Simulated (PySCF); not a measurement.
# H6OSeSi2: core binding energies at several levels of theory, part 2 of 4

PySCF 2.14.0. Atoms count from 0. The steps go on from the part before.

**5. Core-electron binding energies: PBE0, X2C**

Job settings and geometry (Å):

```
{"job": {"kind": "xps", "xc": "PBE0"}, "charge": 0, "multiplicity": 1}
O     -2.188122     0.271011     0.799905
Si    -0.934173     0.373856    -0.300094
Si     0.905876    -0.789012     0.544358
Se     2.584147    -0.519416    -1.004018
H     -3.015882     0.697777     0.558783
H     -1.303036    -0.213526    -1.627753
H     -0.521019     1.796462    -0.542235
H      1.323296    -0.324628     1.902413
H      0.679413    -2.264104     0.580126
H      2.519907     0.950452    -0.932562
```

Level: delta-SCF UKS PBE0, pcX-2 on the ionised atom, pcseg-1 elsewhere, spin-free X2C.

The program printed:

```text
ground state, core basis on atom 0 (O), 138 functions
  cycle   1  E = -3081.64158985  |g| = 7.38e-01
  cycle   2  E = -3081.45982107  |g| = 1.23e+00
  cycle   3  E = -3081.74253766  |g| = 7.89e-02
  cycle   4  E = -3081.74378243  |g| = 3.59e-02
  cycle   5  E = -3081.74421161  |g| = 6.15e-03
  cycle   6  E = -3081.74422142  |g| = 1.23e-03
  cycle   7  E = -3081.74422328  |g| = 3.68e-04
  E(ground) = -3081.74648586 Eh
hole in O 1s of atom 0
  cycle   1  E = -3061.16215238  |g| = 2.23e+00
  cycle   2  E = -3059.18457388  |g| = 2.43e+00
  cycle   3  E = -3061.67388981  |g| = 6.66e-01
  cycle   4  E = -3061.94937453  |g| = 2.10e-01
  cycle   5  E = -3061.97183924  |g| = 8.57e-02
  cycle   6  E = -3061.97671143  |g| = 2.19e-02
  cycle   7  E = -3061.97707913  |g| = 4.62e-03
  cycle   8  E = -3061.97709462  |g| = 1.19e-03
  cycle   9  E = -3061.97709500  |g| = 5.14e-04
  cycle  10  E = -3061.97709427  |g| = 1.18e-04
  E(ion) = -3061.97945180 Eh   <S^2> = 0.7581   hole on atom = 1.000   binding energy = 537.888 eV
ground state, core basis on atom 1 (Si), 149 functions
  cycle   1  E = -3081.78409313  |g| = 2.13e-01
  cycle   2  E = -3081.78377670  |g| = 6.75e-02
  cycle   3  E = -3081.78348783  |g| = 7.58e-02
  cycle   4  E = -3081.78453552  |g| = 6.75e-03
  cycle   5  E = -3081.78454083  |g| = 6.47e-04
  cycle   6  E = -3081.78454240  |g| = 1.22e-04
  E(ground) = -3081.78653026 Eh
hole in Si 1s of atom 1
  cycle   1  E = -3012.90505471  |g| = 4.38e+00
  cycle   2  E = -3012.25366108  |g| = 2.24e+00
  cycle   3  E = -3012.98762573  |g| = 1.14e+00
  cycle   4  E = -3013.96598000  |g| = 1.96e-01
  cycle   5  E = -3013.97352784  |g| = 1.80e-01
  cycle   6  E = -3013.98757797  |g| = 4.08e-02
  cycle   7  E = -3013.98820756  |g| = 9.75e-03
  cycle   8  E = -3013.98827220  |g| = 2.69e-03
  cycle   9  E = -3013.98827801  |g| = 5.49e-04
  cycle  10  E = -3013.98827954  |g| = 1.97e-04
  E(ion) = -3013.99029511 Eh   <S^2> = 0.7519   hole on atom = 1.000   binding energy = 1844.830 eV
hole in Si 2p of atom 1
  cycle   1  E = -3077.51778258  |g| = 1.22e+00
  cycle   2  E = -3077.10755657  |g| = 1.22e+00
  cycle   3  E = -3077.75438311  |g| = 3.50e-01
  cycle   4  E = -3077.84614397  |g| = 7.66e-02
  cycle   5  E = -3077.84900312  |g| = 4.07e-02
  cycle   6  E = -3077.84996971  |g| = 1.27e-02
  cycle   7  E = -3077.85004260  |g| = 3.97e-03
  cycle   8  E = -3077.85005150  |g| = 1.02e-03
  cycle   9  E = -3077.85005235  |g| = 3.40e-04
  E(ion) = -3077.85205776 Eh   <S^2> = 0.7523   hole on atom = 1.002   binding energy = 107.062 eV
  2p3/2 = 106.832 eV   2p1/2 = 107.448 eV
ground state, core basis on atom 2 (Si), 149 functions
  cycle   1  E = -3081.77637814  |g| = 2.08e-01
  cycle   2  E = -3081.77640919  |g| = 2.58e-02
  cycle   3  E = -3081.77636453  |g| = 2.65e-02
  cycle   4  E = -3081.77650599  |g| = 5.49e-03
  cycle   5  E = -3081.77650869  |g| = 8.82e-04
  cycle   6  E = -3081.77651131  |g| = 8.30e-05
  E(ground) = -3081.77907294 Eh
hole in Si 1s of atom 2
  cycle   1  E = -3012.89894142  |g| = 4.39e+00
  cycle   2  E = -3013.08872588  |g| = 2.01e+00
  cycle   3  E = -3013.62235135  |g| = 7.28e-01
  cycle   4  E = -3013.93526686  |g| = 2.85e-01
  cycle   5  E = -3013.99400773  |g| = 4.17e-02
  cycle   6  E = -3013.99493857  |g| = 1.56e-02
  cycle   7  E = -3013.99510548  |g| = 2.81e-03
  cycle   8  E = -3013.99511071  |g| = 4.88e-04
  E(ion) = -3013.99766576 Eh   <S^2> = 0.7521   hole on atom = 1.000   binding energy = 1844.426 eV
hole in Si 2p of atom 2
  cycle   1  E = -3077.50923893  |g| = 1.22e+00
  cycle   2  E = -3077.37815776  |g| = 1.07e+00
  cycle   3  E = -3077.80133543  |g| = 2.59e-01
  cycle   4  E = -3077.84942051  |g| = 7.36e-02
  cycle   5  E = -3077.85316557  |g| = 1.57e-02
  cycle   6  E = -3077.85332890  |g| = 2.92e-03
  cycle   7  E = -3077.85333672  |g| = 9.58e-04
  cycle   8  E = -3077.85333585  |g| = 5.37e-04
  cycle   9  E = -3077.85333824  |g| = 2.92e-04
  E(ion) = -3077.85592843 Eh   <S^2> = 0.7546   hole on atom = 1.002   binding energy = 106.754 eV
  2p3/2 = 106.503 eV   2p1/2 = 107.121 eV
```

Run time: 36 s. Hardware: 1 thread of Arm Neoverse V1, shared host; peak memory 0.63 GiB.

The holes in one table. −ε is the ground-state orbital energy:

| hole | stands for | environment | ΔSCF (eV; 2p as the shell's mean) | −ε (eV) | ⟨S²⟩ |
| --- | --- | --- | --- | --- | --- |
| O1s on O0 | O0 | oxygen bonded to Si, H | 537.89 | 523.2 | 0.758 |
| Si1s on Si1 | Si1 | silicon bonded to O, Si, 2 H | 1844.83 | 1807.3 | 0.752 |
| Si2p on Si1 | Si1 | silicon bonded to O, Si, 2 H | 107.04 | 100.1 | 0.752 |
| Si1s on Si2 | Si2 | silicon bonded to Se, Si, 2 H | 1844.43 | 1807.2 | 0.752 |
| Si2p on Si2 | Si2 | silicon bonded to Se, Si, 2 H | 106.71 | 100.1 | 0.755 |

With the spin-orbit splitting: Si1 2p3/2 106.83, 2p1/2 107.45 eV; Si2 2p3/2 106.50, 2p1/2 107.12 eV. The table gives each 2p level as the mean over the whole 2p shell (two parts 2p3/2, one part 2p1/2), which differs a little from the single hole in the log.

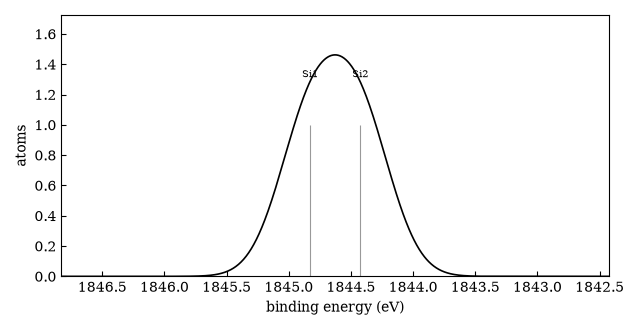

The Si1s photoelectron lines, weighted by the number of atoms. Lines are broadened to a width of 0.60 eV (Gaussian).

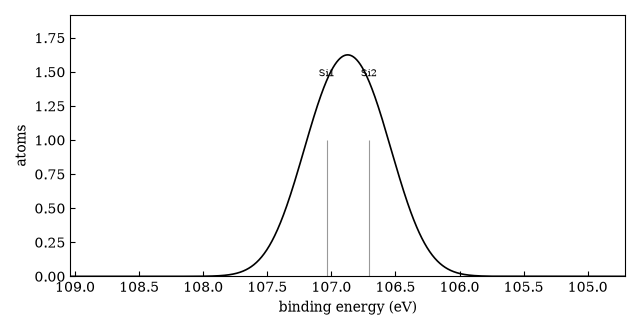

The Si2p photoelectron lines, weighted by the number of atoms. Lines are broadened to a width of 0.60 eV (Gaussian).

**6. Core-electron binding energies: PBE, X2C**

Same as in step 5 but for these lines:

```diff
@@ -1,2 +1,2 @@
-{"job": {"kind": "xps", "xc": "PBE0"}, "charge": 0, "multiplicity": 1}
+{"job": {"kind": "xps", "xc": "PBE"}, "charge": 0, "multiplicity": 1}
 O     -2.188122     0.271011     0.799905
```

Level: delta-SCF UKS PBE, pcX-2 on the ionised atom, pcseg-1 elsewhere, spin-free X2C.

The program printed:

```text
ground state, core basis on atom 0 (O), 138 functions
  cycle   1  E = -3081.48148623  |g| = 8.69e-01
  cycle   2  E = -3080.73553199  |g| = 2.07e+00
  cycle   3  E = -3081.61185672  |g| = 1.64e-01
  cycle   4  E = -3081.61657334  |g| = 1.06e-01
  cycle   5  E = -3081.62034570  |g| = 2.57e-02
  cycle   6  E = -3081.62057583  |g| = 6.32e-03
  cycle   7  E = -3081.62058930  |g| = 1.67e-03
  cycle   8  E = -3081.62058889  |g| = 4.17e-04
  E(ground) = -3081.62375711 Eh
hole in O 1s of atom 0
  cycle   1  E = -3061.04747019  |g| = 2.24e+00
  cycle   2  E = -3057.97687789  |g| = 2.90e+00
  cycle   3  E = -3061.36108918  |g| = 8.10e-01
  cycle   4  E = -3061.49649003  |g| = 6.51e-01
  cycle   5  E = -3061.82622617  |g| = 2.07e-01
  cycle   6  E = -3061.85890322  |g| = 9.20e-02
  cycle   7  E = -3061.86496234  |g| = 2.27e-02
  cycle   8  E = -3061.86529830  |g| = 5.90e-03
  cycle   9  E = -3061.86532711  |g| = 1.54e-03
  cycle  10  E = -3061.86532794  |g| = 2.81e-04
  E(ion) = -3061.86860699 Eh   <S^2> = 0.7566   hole on atom = 1.000   binding energy = 537.565 eV
ground state, core basis on atom 1 (Si), 149 functions
  cycle   1  E = -3081.66103179  |g| = 2.70e-01
  cycle   2  E = -3081.66032753  |g| = 8.51e-02
  cycle   3  E = -3081.65842873  |g| = 1.28e-01
  cycle   4  E = -3081.66145572  |g| = 1.86e-02
  cycle   5  E = -3081.66151437  |g| = 2.78e-03
  cycle   6  E = -3081.66151811  |g| = 6.15e-04
  cycle   7  E = -3081.66151637  |g| = 1.51e-04
  E(ground) = -3081.66431999 Eh
hole in Si 1s of atom 1
  cycle   1  E = -3012.81724475  |g| = 4.42e+00
  cycle   2  E = -3010.98109619  |g| = 2.74e+00
  cycle   3  E = -3003.59271761  |g| = 2.80e+00
  cycle   4  E = -3013.21174763  |g| = 1.25e+00
  cycle   5  E = -3013.85066976  |g| = 3.62e-01
  cycle   6  E = -3013.89965844  |g| = 1.15e-01
  cycle   7  E = -3013.90921190  |g| = 4.00e-02
  cycle   8  E = -3013.91025457  |g| = 1.56e-02
  cycle   9  E = -3013.91038629  |g| = 4.86e-03
  cycle  10  E = -3013.91040476  |g| = 1.17e-03
  cycle  11  E = -3013.91040687  |g| = 3.39e-04
  E(ion) = -3013.91324470 Eh   <S^2> = 0.7515   hole on atom = 1.000   binding energy = 1843.601 eV
hole in Si 2p of atom 1
  cycle   1  E = -3077.40561422  |g| = 1.23e+00
  cycle   2  E = -3075.63456441  |g| = 1.75e+00
  cycle   3  E = -3077.39815984  |g| = 6.52e-01
  cycle   4  E = -3077.72846909  |g| = 1.49e-01
  cycle   5  E = -3077.72555549  |g| = 1.90e-01
  cycle   6  E = -3077.74036374  |g| = 4.68e-02
  cycle   7  E = -3077.74135648  |g| = 1.29e-02
  cycle   8  E = -3077.74150358  |g| = 2.56e-03
  cycle   9  E = -3077.74150599  |g| = 1.04e-03
  cycle  10  E = -3077.74150808  |g| = 2.69e-04
  E(ion) = -3077.74433123 Eh   <S^2> = 0.7515   hole on atom = 1.002   binding energy = 106.668 eV
  2p3/2 = 106.428 eV   2p1/2 = 107.053 eV
ground state, core basis on atom 2 (Si), 149 functions
  cycle   1  E = -3081.65333493  |g| = 2.67e-01
  cycle   2  E = -3081.65319722  |g| = 4.73e-02
  cycle   3  E = -3081.65260606  |g| = 6.44e-02
  cycle   4  E = -3081.65356713  |g| = 1.43e-02
  cycle   5  E = -3081.65360347  |g| = 3.52e-03
  cycle   6  E = -3081.65360367  |g| = 5.27e-04
  cycle   7  E = -3081.65360556  |g| = 1.11e-04
  E(ground) = -3081.65716801 Eh
hole in Si 1s of atom 2
  cycle   1  E = -3012.81097015  |g| = 4.42e+00
  cycle   2  E = -3012.01876687  |g| = 2.60e+00
  cycle   3  E = -3012.73995527  |g| = 1.19e+00
  cycle   4  E = -3013.67392446  |g| = 5.76e-01
  cycle   5  E = -3013.90091480  |g| = 1.46e-01
  cycle   6  E = -3013.91144642  |g| = 7.82e-02
  cycle   7  E = -3013.91553677  |g| = 2.19e-02
  cycle   8  E = -3013.91581206  |g| = 7.71e-03
  cycle   9  E = -3013.91583184  |g| = 2.16e-03
  cycle  10  E = -3013.91583293  |g| = 4.30e-04
  E(ion) = -3013.91938094 Eh   <S^2> = 0.7516   hole on atom = 1.000   binding energy = 1843.239 eV
hole in Si 2p of atom 2
  cycle   1  E = -3077.39684891  |g| = 1.23e+00
  cycle   2  E = -3076.67745945  |g| = 1.52e+00
  cycle   3  E = -3077.57714621  |g| = 4.47e-01
  cycle   4  E = -3077.72159236  |g| = 1.71e-01
  cycle   5  E = -3077.74153347  |g| = 5.55e-02
  cycle   6  E = -3077.74364755  |g| = 1.46e-02
  cycle   7  E = -3077.74374187  |g| = 6.75e-03
  cycle   8  E = -3077.74375898  |g| = 2.44e-03
  cycle   9  E = -3077.74376468  |g| = 2.90e-04
  E(ion) = -3077.74735766 Eh   <S^2> = 0.7526   hole on atom = 1.002   binding energy = 106.391 eV
  2p3/2 = 106.128 eV   2p1/2 = 106.755 eV
```

Run time: 15 s. Hardware: 1 thread of Arm Neoverse V1, shared host; peak memory 0.48 GiB.

The holes in one table. −ε is the ground-state orbital energy:

| hole | stands for | environment | ΔSCF (eV; 2p as the shell's mean) | −ε (eV) | ⟨S²⟩ |
| --- | --- | --- | --- | --- | --- |
| O1s on O0 | O0 | oxygen bonded to Si, H | 537.57 | 510.8 | 0.757 |
| Si1s on Si1 | Si1 | silicon bonded to O, Si, 2 H | 1843.60 | 1784.0 | 0.751 |
| Si2p on Si1 | Si1 | silicon bonded to O, Si, 2 H | 106.64 | 94.5 | 0.751 |
| Si1s on Si2 | Si2 | silicon bonded to Se, Si, 2 H | 1843.24 | 1784.0 | 0.752 |
| Si2p on Si2 | Si2 | silicon bonded to Se, Si, 2 H | 106.34 | 94.5 | 0.753 |

With the spin-orbit splitting: Si1 2p3/2 106.43, 2p1/2 107.05 eV; Si2 2p3/2 106.13, 2p1/2 106.75 eV. The table gives each 2p level as the mean over the whole 2p shell (two parts 2p3/2, one part 2p1/2), which differs a little from the single hole in the log.

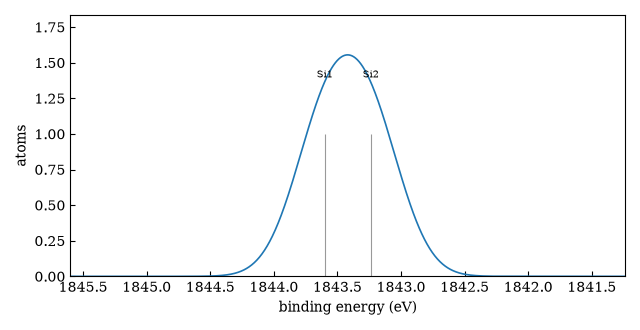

The Si1s photoelectron lines, weighted by the number of atoms. Lines are broadened to a width of 0.60 eV (Gaussian).

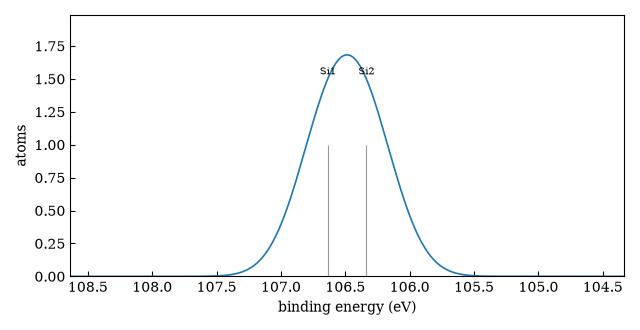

The Si2p photoelectron lines, weighted by the number of atoms. Lines are broadened to a width of 0.60 eV (Gaussian).

**7. X-ray photoelectron lines: HF, X2C**

Same as in step 6 but for these lines:

```diff
@@ -1,2 +1,2 @@
-{"job": {"kind": "xps", "xc": "PBE"}, "charge": 0, "multiplicity": 1}
+{"job": {"kind": "xps", "xc": "HF"}, "charge": 0, "multiplicity": 1}
 O     -2.188122     0.271011     0.799905
```

With the program's defaults for keys left out, this is: delta-SCF UKS HF, pcX-2 on the ionised atom, pcseg-1 elsewhere, spin-free X2C.

The program printed:

```text
ground state, core basis on atom 0 (O), 138 functions
  cycle   1  E = -3078.91308369  |g| = 5.71e-01
  cycle   2  E = -3078.98214722  |g| = 3.37e-01
  cycle   3  E = -3079.00318285  |g| = 5.75e-02
  cycle   4  E = -3079.00445323  |g| = 1.42e-02
  cycle   5  E = -3079.00456160  |g| = 3.18e-03
  cycle   6  E = -3079.00456822  |g| = 8.73e-04
  cycle   7  E = -3079.00456888  |g| = 2.08e-04
  E(ground) = -3079.00456888 Eh
hole in O 1s of atom 0
  cycle   1  E = -3058.42303757  |g| = 2.20e+00
  cycle   2  E = -3058.95752872  |g| = 1.14e+00
  cycle   3  E = -3059.22745836  |g| = 9.76e-02
  cycle   4  E = -3059.23022080  |g| = 1.96e-02
  cycle   5  E = -3059.23059929  |g| = 8.80e-03
  cycle   6  E = -3059.23069870  |g| = 2.38e-03
  cycle   7  E = -3059.23070640  |g| = 8.17e-04
  cycle   8  E = -3059.23070732  |g| = 3.00e-04
  E(ion) = -3059.23070732 Eh   <S^2> = 0.7683   hole on atom = 1.000   binding energy = 538.074 eV
ground state, core basis on atom 1 (Si), 149 functions
  cycle   1  E = -3079.04498356  |g| = 8.04e-02
  cycle   2  E = -3079.04531854  |g| = 2.36e-02
  cycle   3  E = -3079.04539568  |g| = 1.06e-02
  cycle   4  E = -3079.04541669  |g| = 8.51e-04
  cycle   5  E = -3079.04541709  |g| = 2.71e-04
  E(ground) = -3079.04541709 Eh
hole in Si 1s of atom 1
  cycle   1  E = -3010.07704451  |g| = 4.32e+00
  cycle   2  E = -3011.02013011  |g| = 1.02e+00
  cycle   3  E = -3011.12687127  |g| = 1.09e-01
  cycle   4  E = -3011.13043589  |g| = 4.20e-02
  cycle   5  E = -3011.13114457  |g| = 8.48e-03
  cycle   6  E = -3011.13120546  |g| = 3.27e-03
  cycle   7  E = -3011.13122425  |g| = 1.59e-03
  cycle   8  E = -3011.13123079  |g| = 7.44e-04
  cycle   9  E = -3011.13123234  |g| = 3.19e-04
  E(ion) = -3011.13123234 Eh   <S^2> = 0.7546   hole on atom = 1.000   binding energy = 1848.039 eV
hole in Si 2p of atom 1
  cycle   1  E = -3074.79212600  |g| = 1.21e+00
  cycle   2  E = -3075.07925154  |g| = 4.13e-01
  cycle   3  E = -3075.11447587  |g| = 4.63e-02
  cycle   4  E = -3075.11545755  |g| = 2.37e-02
  cycle   5  E = -3075.11577051  |g| = 7.45e-03
  cycle   6  E = -3075.11585239  |g| = 3.84e-03
  cycle   7  E = -3075.11588710  |g| = 1.78e-03
  cycle   8  E = -3075.11589613  |g| = 6.71e-04
  cycle   9  E = -3075.11589730  |g| = 2.25e-04
  E(ion) = -3075.11589730 Eh   <S^2> = 0.7605   hole on atom = 1.002   binding energy = 106.928 eV
  2p3/2 = 106.738 eV   2p1/2 = 107.332 eV
ground state, core basis on atom 2 (Si), 149 functions
  cycle   1  E = -3079.03685742  |g| = 7.24e-02
  cycle   2  E = -3079.03703812  |g| = 6.71e-03
  cycle   3  E = -3079.03704797  |g| = 2.55e-03
  cycle   4  E = -3079.03704965  |g| = 9.25e-04
  cycle   5  E = -3079.03705001  |g| = 2.65e-04
  E(ground) = -3079.03705001 Eh
hole in Si 1s of atom 2
  cycle   1  E = -3010.07145890  |g| = 4.32e+00
  cycle   2  E = -3010.99619648  |g| = 1.05e+00
  cycle   3  E = -3011.13400791  |g| = 1.26e-01
  cycle   4  E = -3011.14118424  |g| = 3.27e-02
  cycle   5  E = -3011.14187787  |g| = 6.24e-03
  cycle   6  E = -3011.14194997  |g| = 3.10e-03
  cycle   7  E = -3011.14196976  |g| = 2.00e-03
  cycle   8  E = -3011.14198130  |g| = 1.08e-03
  cycle   9  E = -3011.14198622  |g| = 5.14e-04
  cycle  10  E = -3011.14198741  |g| = 1.98e-04
  E(ion) = -3011.14198741 Eh   <S^2> = 0.7564   hole on atom = 1.000   binding energy = 1847.519 eV
hole in Si 2p of atom 2
  cycle   1  E = -3074.78392020  |g| = 1.21e+00
  cycle   2  E = -3075.06424703  |g| = 4.49e-01
  cycle   3  E = -3075.11893918  |g| = 4.59e-02
  cycle   4  E = -3075.12048620  |g| = 1.76e-02
  cycle   5  E = -3075.12083937  |g| = 7.61e-03
  cycle   6  E = -3075.12101459  |g| = 4.54e-03
  cycle   7  E = -3075.12108269  |g| = 2.81e-03
  cycle   8  E = -3075.12111622  |g| = 1.17e-03
  cycle   9  E = -3075.12112226  |g| = 4.01e-04
  E(ion) = -3075.12112226 Eh   <S^2> = 0.7733   hole on atom = 1.002   binding energy = 106.558 eV
  2p3/2 = 106.345 eV   2p1/2 = 106.939 eV
```

Run time: 25 s. Hardware: 1 thread of Arm Neoverse V1, shared host; peak memory 0.57 GiB.

Binding energies by hole, beside the orbital energy of the ground state; the difference holds orbital relaxation and, for a density functional, its self-interaction error:

| hole | stands for | environment | ΔSCF (eV; 2p as the shell's mean) | −ε (eV) | ⟨S²⟩ |
| --- | --- | --- | --- | --- | --- |
| O1s on O0 | O0 | oxygen bonded to Si, H | 538.07 | 560.1 | 0.768 |
| Si1s on Si1 | Si1 | silicon bonded to O, Si, 2 H | 1848.04 | 1876.7 | 0.755 |
| Si2p on Si1 | Si1 | silicon bonded to O, Si, 2 H | 106.94 | 115.7 | 0.760 |
| Si1s on Si2 | Si2 | silicon bonded to Se, Si, 2 H | 1847.52 | 1876.6 | 0.756 |
| Si2p on Si2 | Si2 | silicon bonded to Se, Si, 2 H | 106.54 | 115.7 | 0.773 |

With the spin-orbit splitting: Si1 2p3/2 106.74, 2p1/2 107.33 eV; Si2 2p3/2 106.34, 2p1/2 106.94 eV. The table gives each 2p level as the mean over the whole 2p shell (two parts 2p3/2, one part 2p1/2), which differs a little from the single hole in the log.

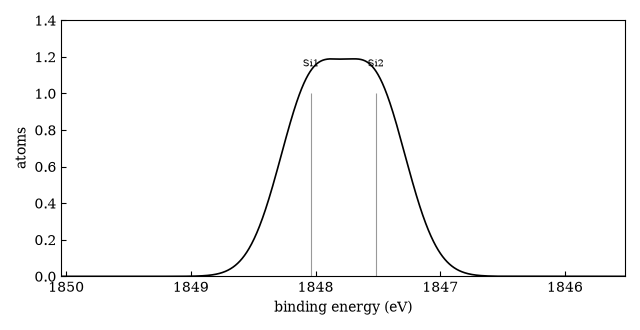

The Si1s photoelectron lines, weighted by the number of atoms. Lines are broadened to a width of 0.60 eV (Gaussian).

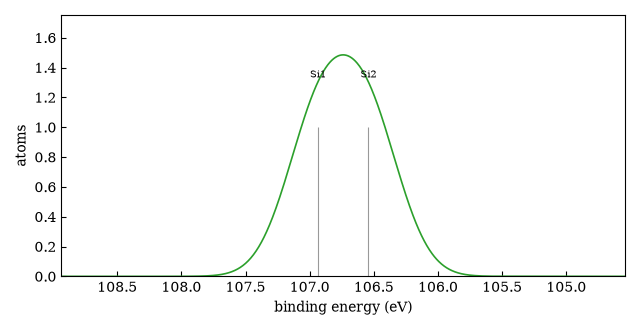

The Si2p photoelectron lines, weighted by the number of atoms. Lines are broadened to a width of 0.60 eV (Gaussian).

(Part 2 of 4 ends here.)
